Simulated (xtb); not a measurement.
**Polarizability calculation, with input and output: SiNH$_{3}$OF**

System: SiNH$_{3}$OF, multiplicity 2.
Method: PTB (xtb 6.7.1 later snapshot).

The geometry comes from this level: PBE0-D4/def2-TZVP.

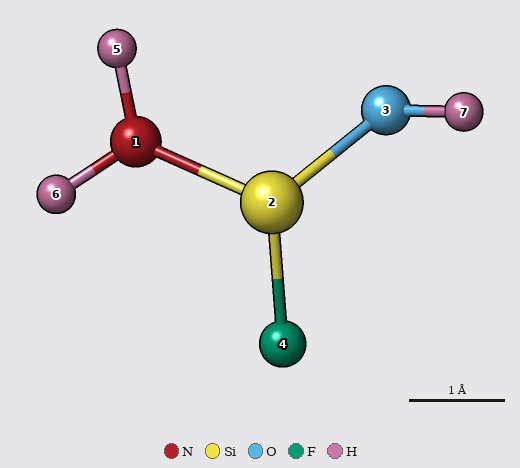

**Figure 1.** The structure (ball-and-stick view, seen on its broad side; atoms are numbered from 1 in the order of the input).

Results in brief:

```csv
quantity,value
outcome,converged
electrons treated,25
dipole moment,2.01 D
hardware,"1 thread of Arm Neoverse V1, 24 GiB of memory available, shared host"
peak memory,0.076 GiB
```

Further notes kept with the run: no spin polarisation: high-spin states lie too high.

Input file (struc.xyz):
```
7

N     -0.46610     1.08530    -0.07180
Si     0.03000    -0.44690     0.48040
O      1.13740    -0.97260    -0.61050
F     -1.29130    -1.35510     0.49760
H      0.22400     1.77790    -0.31460
H     -1.31020     1.50220     0.28640
H      1.73740    -1.65880    -0.31320
```

File xtb.inp:
```
$chrg 0
$spin 1
$end
```

Command:
```bash
xtb --alpha -I xtb.inp --ptb -- struc.xyz > xtb.out
```

Output:
```
* xtb version 6.7.1
   ID    Z sym.   atoms
    1    7 N      1
    2   14 Si     2
    3    8 O      3
    4    9 F      4
    5    1 H      5-7

           -------------------------------------------------
          |                Calculation Setup                |
           -------------------------------------------------

          program call               : xtb --alpha -I xtb.inp --ptb -- struc.xyz
          coordinate file            : struc.xyz
          omp threads                :                     1

           -------------------------------------------------
          |                      P T B                      |
           -------------------------------------------------

                              @@@ @

          ...................................................
          :                      SETUP                      :
          :.................................................:
          :  # atomic orbitals                  67          :
          :  # shells                           29          :
          :  # electrons                        25          :
          :  # open shells                       1          :
          :  max. iterations                     2          :
          :  Hamiltonian                       PTB          :
          :  PC potential                    false          :
          :  electronic temp.          300.0000000     K    :
          :  -> integral cutoff          0.2500000E+02      :
          :  verbosity level                     2          :
          ...................................................

          --- Calculation progress: ---
              1st iteration...
              2nd iteration...
          --- Two-step SCF done. ---

           -------------------------------------------------
          |                Property Printout                |
           -------------------------------------------------

    * Orbital Energies and Occupations

         #    Occupation            Energy/Eh            Energy/eV
      -------------------------------------------------------------
         1        2.0000           -1.3392243             -36.4421
         2        2.0000           -1.1314084             -30.7872
         3        2.0000           -0.9783716             -26.6228
         4        2.0000           -0.7512032             -20.4413
         5        2.0000           -0.6227702             -16.9464
         6        2.0000           -0.5981971             -16.2778
         7        2.0000           -0.5798311             -15.7780
         8        2.0000           -0.5620567             -15.2943
         9        2.0000           -0.5365295             -14.5997
        10        2.0000           -0.5053666             -13.7517
        11        2.0000           -0.4759899             -12.9523
        12        2.0000           -0.3988479             -10.8532
        13        1.0000           -0.1248577              -3.3976 (HOMO)
        14                          0.1509710               4.1081 (LUMO)
        15                          0.1714055               4.6642
        16                          0.2253781               6.1328
        17                          0.3003986               8.1743
        18                          0.3116168               8.4795
        19                          0.3417388               9.2992
        20                          0.4164018              11.3309
        21                          0.4514130              12.2836
        22                          0.4645498              12.6410
        23                          0.4830163              13.1435
        24                          0.5138979              13.9839
       ...                                ...                  ...
        67                         63.6272520            1731.3857
      -------------------------------------------------------------
                  HL-Gap            0.2758287 Eh            7.5057 eV
             Fermi-level            0.0000000 Eh            0.0000 eV

    * Atomic partial charges (q)     Shell populations (p)
    ------------------------------------------------------------------------------------
      #  sym   q                     1          2          3          4          5
    ------------------------------------------------------------------------------------
      1  N    -0.25560               0.78395    0.33367    2.86385    1.21481    0.05932
      2  Si    0.85214               0.64184    0.21587    1.31458    0.27952    0.69605
      3  O    -0.31251               1.09298    0.38437    3.46808    1.33727    0.02980
      4  F    -0.35021               1.33599    0.48770    3.96622    1.54309    0.01722
      5  H     0.02240               0.60328    0.11554    0.25878
      6  H     0.02190               0.60294    0.11593    0.25923
      7  H     0.02189               0.55376    0.10595    0.31840
    ------------------------------------------------------------------------------------
      total:   0.00000

Wiberg/Mayer (AO) data.
largest (>0.10) Wiberg bond orders for each atom

 ---------------------------------------------------------------------------
     #   Z sym  total        # sym  WBO       # sym  WBO       # sym  WBO
 ---------------------------------------------------------------------------
     1   7      3.112 --     6      1.078     5      1.078     2      0.974
     2  14      3.004 --     3      0.987     4      0.974     1      0.974
     3   8      2.057 --     7      1.073     2      0.987
     4   9      0.991 --     2      0.974
     5   1      1.126 --     1      1.078
     6   1      1.125 --     1      1.078
     7   1      1.123 --     3      1.073
 ---------------------------------------------------------------------------

Topologies differ in total number of bonds
Writing topology from bond orders to xtbtopo.mol

 --------------------------------------
    Molecular dipole moment (a.u.)
    X        Y        Z
 --------------------------------------
    0.5083   0.4070   0.4493
 --------------------------------------
    Total dipole moment (a.u. / Debye):
    0.7911   2.0109

 --------------------------------------
    Molecular quadrupole tensor: (a.u.)
         X         Y         Z
    X    0.5888
    Y  -10.2450    3.4177
    Z    2.8846    0.3991   -4.0064

 --------------------------------------
    Numerical polarizability tensor: (a.u.)
         X         Y         Z
    X   36.0147   -5.9448   -4.0122
    Y   -5.9448   43.0382   -4.1489
    Z   -4.0122   -4.1489   28.4795
 --------------------------------------
    Total isotropic dipole polarizability (a.u. / Å³):
   35.8441   5.3116

------------------------------------------------------------------------
------------------------------------------------------------------------
 total:
 *  cpu-time:     0 d,  0 h,  0 min,  0.022 sec
 * ratio c/w:     1.000 speedup
 SCF:
 *  cpu-time:     0 d,  0 h,  0 min,  0.020 sec
 * ratio c/w:     1.000 speedup
```

Standard error:
```
normal termination of xtb
```
